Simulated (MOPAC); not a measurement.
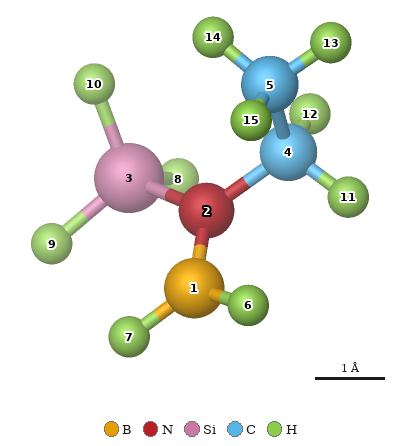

The structure as given in the input (ball-and-stick view, seen at a tilt; atoms are numbered from 1 in the order of the input).

## Geometry relaxation, with input and output: C2H10BNSi (charge +1) (part 1 of 2)

- system: C2H10BNSi, charge +1, multiplicity 2
- method: PM6, unrestricted (MOPAC 23.2.5)

The geometry was optimised with PM6.

## Input (input.mop)
```
PM6 CHARGE=1 UHF DOUBLET CYCLES=300 GNORM=0.05 DISP AUX(PRECISION=6) THREADS=1
PM6 optimise

B 0.860039 1 1.609952 1 -0.062575 1
N 0.569197 1 0.235548 1 0.111662 1
Si 0.993461 1 -0.707382 1 1.567156 1
C -0.181409 1 -0.417643 1 -0.994763 1
C -1.685539 1 -0.161258 1 -0.882933 1
H 0.537833 1 2.179693 1 -1.055708 1
H 1.441978 1 2.194200 1 0.796252 1
H 1.889253 1 -1.814849 1 1.188870 1
H 1.666746 1 0.176190 1 2.536089 1
H -0.220264 1 -1.285494 1 2.170513 1
H 0.191210 1 -0.039184 1 -1.976888 1
H 0.016108 1 -1.516879 1 -1.002801 1
H -2.227266 1 -0.635650 1 -1.708790 1
H -2.102083 1 -0.552428 1 0.053442 1
H -1.914946 1 0.912001 1 -0.912139 1
```

Hardware: 1 thread of Arm Neoverse V1, 24 GiB of memory available, shared host.

Command:
```bash
mopac input.mop
```

## The program's output
```
MOPAC v23.2.5
PM6 CALCULATION RESULTS

 *  PM6        - The PM6 Hamiltonian to be used
 *  DOUBLET    - SPIN STATE DEFINED AS A DOUBLET
 *  UHF        - UNRESTRICTED HARTREE-FOCK CALCULATION
 *
 *
 *
 *                 CHARGE ON SYSTEM = +1
 *
 *
 *
 *  THREADS=1  - MULTI-THREADING NOT USED
 *  CYCLES=    - DO A MAXIMUM OF 300 STEPS
 *  GNORM      - EXIT WHEN GRADIENT NORM DROPS BELOW 0.050
 *  AUX        - OUTPUT AUXILIARY INFORMATION
 *  DISP       - PRINT DISPERSION AND HYDROGEN BOND ENERGIES
PM6 CHARGE=1 UHF DOUBLET CYCLES=300 GNORM=0.05 DISP AUX(PRECISION=6) THREADS=1
 PM6 optimise

   ATOM   CHEMICAL          X               Y               Z
  NUMBER   SYMBOL      (ANGSTROMS)     (ANGSTROMS)     (ANGSTROMS)

     1       B          0.86003900  *   1.60995200  *  -0.06257500  *
     2       N          0.56919700  *   0.23554800  *   0.11166200  *
     3      Si          0.99346100  *  -0.70738200  *   1.56715600  *
     4       C         -0.18140900  *  -0.41764300  *  -0.99476300  *
     5       C         -1.68553900  *  -0.16125800  *  -0.88293300  *
     6       H          0.53783300  *   2.17969300  *  -1.05570800  *
     7       H          1.44197800  *   2.19420000  *   0.79625200  *
     8       H          1.88925300  *  -1.81484900  *   1.18887000  *
     9       H          1.66674600  *   0.17619000  *   2.53608900  *
    10       H         -0.22026400  *  -1.28549400  *   2.17051300  *
    11       H          0.19121000  *  -0.03918400  *  -1.97688800  *
    12       H          0.01610800  *  -1.51687900  *  -1.00280100  *
    13       H         -2.22726600  *  -0.63565000  *  -1.70879000  *
    14       H         -2.10208300  *  -0.55242800  *   0.05344200  *
    15       H         -1.91494600  *   0.91200100  *  -0.91213900  *

          CARTESIAN COORDINATES

    NO.       ATOM           X           Y           Z

     1         B          0.8600      1.6100     -0.0626
     2         N          0.5692      0.2355      0.1117
     3        Si          0.9935     -0.7074      1.5672
     4         C         -0.1814     -0.4176     -0.9948
     5         C         -1.6855     -0.1613     -0.8829
     6         H          0.5378      2.1797     -1.0557
     7         H          1.4420      2.1942      0.7963
     8         H          1.8893     -1.8148      1.1889
     9         H          1.6667      0.1762      2.5361
    10         H         -0.2203     -1.2855      2.1705
    11         H          0.1912     -0.0392     -1.9769
    12         H          0.0161     -1.5169     -1.0028
    13         H         -2.2273     -0.6357     -1.7088
    14         H         -2.1021     -0.5524      0.0534
    15         H         -1.9149      0.9120     -0.9121

           Empirical Formula: C2 H10 N B Si  =    15 atoms

      MOLECULAR POINT GROUP   :   C1

 DOUBLET STATE CALCULATION

          UHF CALCULATION, NO. OF ALPHA ELECTRONS =   15
                           NO. OF BETA  ELECTRONS =   14

          Geometry optimization using EF

          DIAGONAL MATRIX USED AS START HESSIAN
```

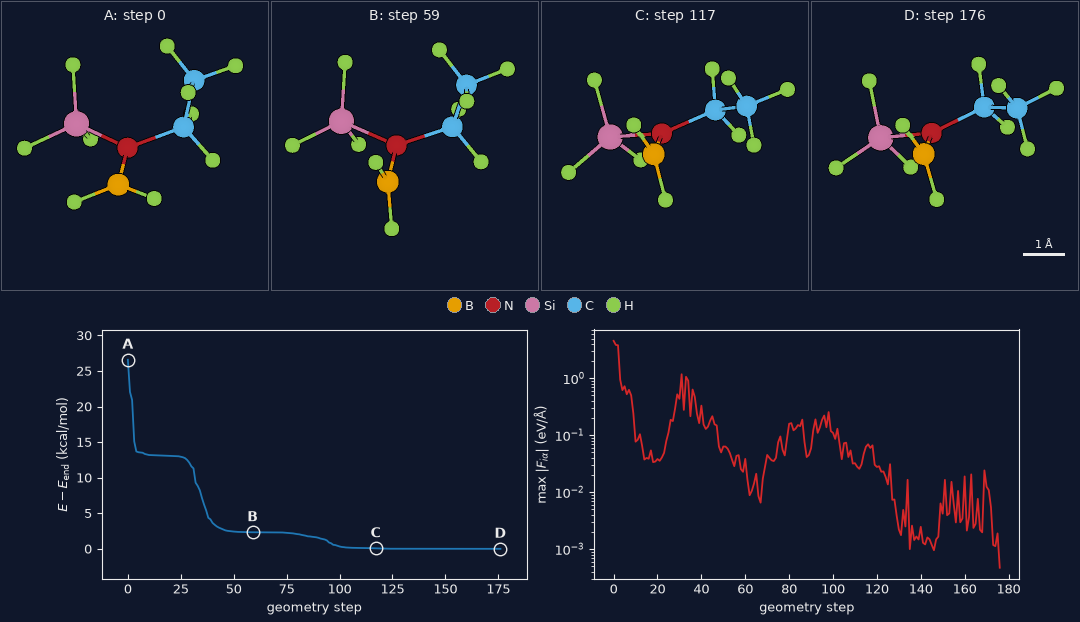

Frames of the relaxation (ball-and-stick view, seen at a tilt) above the curves, on which the letters mark them (steps are counted from 0).

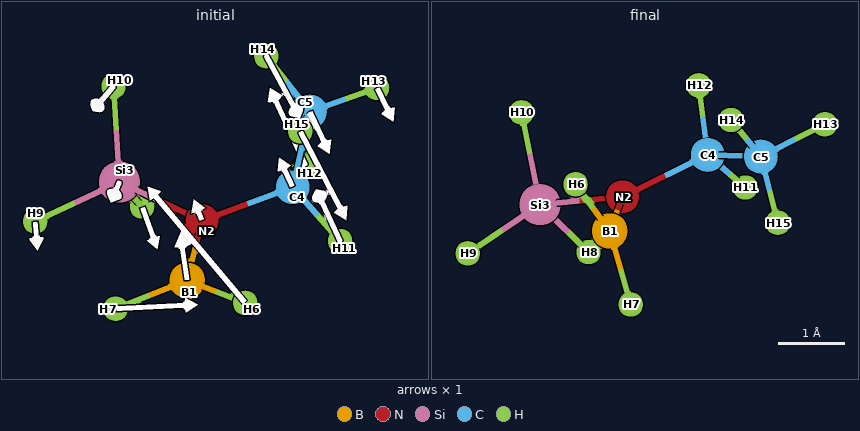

Before (left) and after (right) the relaxation, at one scale (ball-and-stick view, seen at a tilt). The white arrows give the displacements, at true length. The largest move after the best rigid fit is that of H6, 2.40 Å. Largest moves by element: H 2.40 Å, B 0.80 Å, C 0.79 Å, Si 0.53 Å, N 0.40 Å. Among the contacts that change: N2–Si3 1.785 → 1.902 Å, B1–N2 1.416 → 1.475 Å, N2–C4 1.488 → 1.461 Å, C4–H11 1.117 → 1.130 Å. Among the angles that change: N2–Si3–H10 110.2° → 102.6°, H8–Si3–H10 108.1° → 115.2°, N2–Si3–H8 109.4° → 102.9°. After 176 geometry steps the energy has fallen by 26.6 kcal/mol. Largest force component: 4.6 eV/Å at the start, 0.00047 eV/Å at the end. (Atoms are counted from 1 in the order of the input.)

```
 CYCLE:     1 TIME:   0.023 TIME LEFT:  2.00D  GRAD.:   178.957 HEAT:  190.0903
 CYCLE:     2 TIME:   0.008 TIME LEFT:  2.00D  GRAD.:   173.225 HEAT:  185.5623
 CYCLE:     3 TIME:   0.008 TIME LEFT:  2.00D  GRAD.:   122.361 HEAT:  184.4405
 CYCLE:     4 TIME:   0.008 TIME LEFT:  2.00D  GRAD.:    56.285 HEAT:  178.6160
 CYCLE:     5 TIME:   0.016 TIME LEFT:  2.00D  GRAD.:    29.331 HEAT:  177.2028
 CYCLE:     6 TIME:   0.008 TIME LEFT:  2.00D  GRAD.:    28.763 HEAT:  177.0948
 CYCLE:     7 TIME:   0.000 TIME LEFT:  2.00D  GRAD.:    28.214 HEAT:  177.0534
 CYCLE:     8 TIME:   0.008 TIME LEFT:  2.00D  GRAD.:    27.148 HEAT:  177.0208
 CYCLE:     9 TIME:   0.008 TIME LEFT:  2.00D  GRAD.:    17.846 HEAT:  176.8503
 CYCLE:    10 TIME:   0.000 TIME LEFT:  2.00D  GRAD.:    12.684 HEAT:  176.7742
[... 157 lines of further cycles ...]
 CYCLE:   168 TIME:   0.008 TIME LEFT:  2.00D  GRAD.:     0.119 HEAT:  163.5188
 CYCLE:   169 TIME:   0.008 TIME LEFT:  2.00D  GRAD.:     0.101 HEAT:  163.5188
 CYCLE:   170 TIME:   0.000 TIME LEFT:  2.00D  GRAD.:     1.652 HEAT:  163.5210
 CYCLE:   171 TIME:   0.008 TIME LEFT:  2.00D  GRAD.:     0.867 HEAT:  163.5198
 CYCLE:   172 TIME:   0.008 TIME LEFT:  2.00D  GRAD.:     0.682 HEAT:  163.5198
 CYCLE:   173 TIME:   0.000 TIME LEFT:  2.00D  GRAD.:     0.381 HEAT:  163.5188
 CYCLE:   174 TIME:   0.008 TIME LEFT:  2.00D  GRAD.:     0.081 HEAT:  163.5187
 CYCLE:   175 TIME:   0.000 TIME LEFT:  2.00D  GRAD.:     0.070 HEAT:  163.5187
 CYCLE:   176 TIME:   0.008 TIME LEFT:  2.00D  GRAD.:     0.110 HEAT:  163.5187
 CYCLE:   177 TIME:   0.000 TIME LEFT:  2.00D  GRAD.:     0.031 HEAT:  163.5186

     GRADIENT =  0.03111 IS LESS THAN CUTOFF =  0.05000

 -------------------------------------------------------------------------------
 PM6 CHARGE=1 UHF DOUBLET CYCLES=300 GNORM=0.05 DISP AUX(PRECISION=6) THREADS=1
 PM6 optimise

     GEOMETRY OPTIMISED USING EIGENVECTOR FOLLOWING (EF).
     SCF FIELD WAS ACHIEVED

                              PM6 CALCULATION

          FINAL HEAT OF FORMATION =        163.51864 KCAL/MOL =     684.16201 KJ/MOL

          TOTAL ENERGY            =     -15717.51715 KCAL/MOL = ELECTRONIC ENERGY + CORE-CORE REPULSION
          ENERGY OF ATOMS         =      15881.53578 KCAL/MOL
                              SUM =        164.01863 KCAL/MOL
          DISPERSION ENERGY       =          0.00000 KCAL/MOL
          MM CORRECTION FOR >N-   =         -0.49999 KCAL/MOL
                              SUM =        163.51864 KCAL/MOL = FINAL HEAT OF FORMATION

          TOTAL ENERGY            =       -681.57605 EV
          ELECTRONIC ENERGY       =      -2837.87418 EV
          CORE-CORE REPULSION     =       2156.29813 EV
          COSMO AREA              =        148.15 SQUARE ANGSTROMS
          COSMO VOLUME            =        143.73 CUBIC ANGSTROMS

          GRADIENT NORM           =          0.03111          =       0.00803 PER ATOM
          IONIZATION POTENTIAL    =         15.261684 EV
          ALPHA SOMO LUMO (EV)    =        -15.262 -4.854
          BETA  SOMO LUMO (EV)    =        -15.844 -6.383
          NO. OF ALPHA ELECTRONS  =         15
          NO. OF BETA  ELECTRONS  =         14
          MOLECULAR WEIGHT        =         87.0032         POINT GROUP:  Cs

          MOLECULAR DIMENSIONS (Angstroms)

            Atom       Atom       Distance
            H    13    H     9     6.08652
            H     6    H     8     4.49121
            H    10    H     7     3.94003

          SCF CALCULATIONS        =        192

          WALL-CLOCK TIME         =      0.938 SECONDS
          COMPUTATION TIME        =      0.931 SECONDS

   ATOM   CHEMICAL          X               Y               Z
  NUMBER   SYMBOL      (ANGSTROMS)     (ANGSTROMS)     (ANGSTROMS)

     1       B          0.17257392  *   1.53504449  *   0.20398249  *
     2       N          0.33738170  *   0.07534848  *   0.34029792  *
     3      Si          1.45731938  *  -0.78858814  *   1.61148567  *
     4       C         -0.47809296  *  -0.64893331  *  -0.63222425  *
     5       C         -1.29285977  *   0.27528623  *  -1.52519878  *
     6       H         -0.66716986  *   2.05796602  *   0.86666092  *
     7       H          0.92815139  *   2.10879247  *  -0.51554532  *
     8       H          2.36677354  *  -1.58000040  *   0.76427807  *
     9       H          2.07969288  *   0.34513664  *   2.31655503  *
    10       H          0.49667800  *  -1.57411575  *   2.40638282  *
    11       H          0.18553751  *  -1.31128130  *  -1.26380448  *
    12       H         -1.16311521  *  -1.36803447  *  -0.09247482  *
    13       H         -1.89386044  *  -0.31449434  *  -2.24649836  *
    14       H         -2.03708102  *   0.87888174  *  -0.98132550  *
    15       H         -0.68143560  *   0.93738343  *  -2.15903747  *

                             CARTESIAN COORDINATES

   1    B        0.172573921     1.535044493     0.203982489
   2    N        0.337381700     0.075348478     0.340297922
   3   Si        1.457319377    -0.788588138     1.611485671
   4    C       -0.478092956    -0.648933314    -0.632224249
   5    C       -1.292859768     0.275286234    -1.525198775
   6    H       -0.667169860     2.057966023     0.866660922
   7    H        0.928151392     2.108792469    -0.515545316
   8    H        2.366773539    -1.580000401     0.764278066
   9    H        2.079692884     0.345136644     2.316555031
  10    H        0.496678001    -1.574115746     2.406382817
  11    H        0.185537506    -1.311281299    -1.263804475
  12    H       -1.163115208    -1.368034471    -0.092474825
  13    H       -1.893860439    -0.314494342    -2.246498363
  14    H       -2.037081023     0.878881741    -0.981325501
  15    H       -0.681435605     0.937383433    -2.159037470

           Empirical Formula: C2 H10 N B Si  =    15 atoms

      MOLECULAR POINT GROUP   :   Cs

          ALPHA EIGENVALUES
 -36.51630 -30.79096 -26.87897 -23.88446 -22.06383 -21.63062 -20.37552 -19.30780
 -18.56842 -17.44331 -17.15438 -17.11056 -16.01363 -15.96883 -15.26168  -4.85373
  -4.58187  -3.62189  -3.42496  -3.29116  -3.06813  -2.83293  -2.13513  -1.34299
  -0.91291  -0.25934  -0.04692   0.04935   0.30629   0.32630   0.61312   1.12636
   1.19390   1.29923   2.28969

           BETA EIGENVALUES
 -35.23184 -30.26922 -26.61153 -23.62656 -21.68303 -20.68142 -20.03657 -19.07563
 -17.45778 -17.26002 -16.83463 -16.63204 -15.94642 -15.84388  -6.38262  -4.92455
  -4.36352  -3.44942  -3.22765  -3.22463  -3.06057  -2.57214  -1.85054  -0.98777
  -0.83617  -0.09029   0.17849   0.21182   0.31725   0.36790   0.72117   1.19508
   1.29014   1.37697   2.28907

              NET ATOMIC CHARGES AND DIPOLE CONTRIBUTIONS

  ATOM NO.   TYPE          CHARGE      No. of ELECS.   s-Pop       p-Pop       d-Pop
    1          B           0.228319        2.7717     1.12226     1.64942
    2          N          -0.249270        5.2493     1.57847     3.67080
    3         Si           0.573367        3.4266     1.19663     1.70893     0.52107
    4          C          -0.143867        4.1439     1.09373     3.05014
    5          C          -0.530099        4.5301     1.08904     3.44106
    6          H           0.085756        0.9142     0.91424
    7          H           0.085733        0.9143     0.91427
    8          H          -0.012275        1.0123     1.01227
    9          H          -0.019213        1.0192     1.01921
   10          H          -0.011880        1.0119     1.01188
   11          H           0.204470        0.7955     0.79553
   12          H           0.204236        0.7958     0.79576
   13          H           0.210131        0.7899     0.78987
   14          H           0.187406        0.8126     0.81259
   15          H           0.187186        0.8128     0.81281
 DIPOLE           X         Y         Z       TOTAL
 POINT-CHG.     0.424     0.209     0.497     0.686
 HYBRID        -0.320    -0.186    -0.386     0.535
 SUM            0.105     0.023     0.111     0.154

          ATOMIC ORBITAL ELECTRON POPULATIONS

     Atom    s        px        py        pz      x^2-y^2     xz        z^2       yz        xy
    1  B   1.12226   0.55999   0.65231   0.43713
    2  N   1.57847   1.19295   1.27464   1.20320
    3 Si   1.19663   0.56463   0.62431   0.51999   0.02847   0.15684   0.01817   0.15615   0.16144
    4  C   1.09373   1.03954   1.02304   0.98757
    5  C   1.08904   1.14946   1.15101   1.14059
    6  H   0.91424
    7  H   0.91427
    8  H   1.01227
    9  H   1.01921
   10  H   1.01188
   11  H   0.79553
   12  H   0.79576
   13  H   0.78987
   14  H   0.81259
   15  H   0.81281

                    (SZ)    =    0.500000
                    (S**2)  =    0.763270

          ATOMIC ORBITAL SPIN POPULATIONS

    Atom   Total    s     px     py     pz   x^2-y^2  xz     z^2    yz     xy
         Atomic
    1  B -0.0889 -0.025 -0.009 -0.048 -0.007
    2  N  0.9229  0.046  0.466  0.053  0.359
    3 Si -0.0323 -0.004 -0.017 -0.007 -0.018  0.002 -0.005  0.006  0.004  0.006
    4  C -0.0546 -0.008 -0.009 -0.022 -0.016
    5  C  0.0031  0.000  0.001  0.001  0.001
    6  H  0.0752  0.075
    7  H  0.0752  0.075
    8  H  0.0117  0.012
    9  H -0.0018 -0.002
   10  H  0.0127  0.013
   11  H  0.0396  0.040
   12  H  0.0390  0.039
   13  H -0.0019 -0.002
   14  H  0.0001  0.000
   15  H  0.0001  0.000

 *                    *
 * JOB ENDED NORMALLY *
 *                    *

 TOTAL JOB TIME:             0.94 SECONDS

 == MOPAC DONE ==
```

## Trajectory as extended XYZ (Å, eV, eV/Å), 15 of the 177 frames kept, from step=0 to step=176
```
15
Properties=species:S:1:pos:R:3:forces:R:3 step=0 energy=8.24310
B     0.8600    1.6100   -0.0626    0.9000   4.5542  -0.7245
N     0.5692    0.2355    0.1117   -2.2202  -3.5095  -2.0653
Si    0.9935   -0.7074    1.5672    1.0484  -1.7241   3.1707
C    -0.1814   -0.4176   -0.9948    0.8016   0.1467   0.7269
C    -1.6855   -0.1613   -0.8829    0.2037   0.4050   0.4154
H     0.5378    2.1797   -1.0557   -0.0716  -0.0343  -0.0477
H     1.4420    2.1942    0.7963    0.0495  -0.0529   0.0842
H     1.8893   -1.8148    1.1889    0.0554   0.0658  -0.4958
H     1.6667    0.1762    2.5361   -0.0424   0.2129  -0.1963
H    -0.2203   -1.2855    2.1705   -0.3704   0.1665  -0.3141
H     0.1912   -0.0392   -1.9769    0.0224   0.1604  -0.2995
H     0.0161   -1.5169   -1.0028   -0.0501  -0.2633  -0.0208
H    -2.2273   -0.6357   -1.7088   -0.0511  -0.1094  -0.1900
H    -2.1021   -0.5524    0.0534   -0.1217  -0.1228   0.0572
H    -1.9149    0.9120   -0.9121   -0.1534   0.1050  -0.1004
```
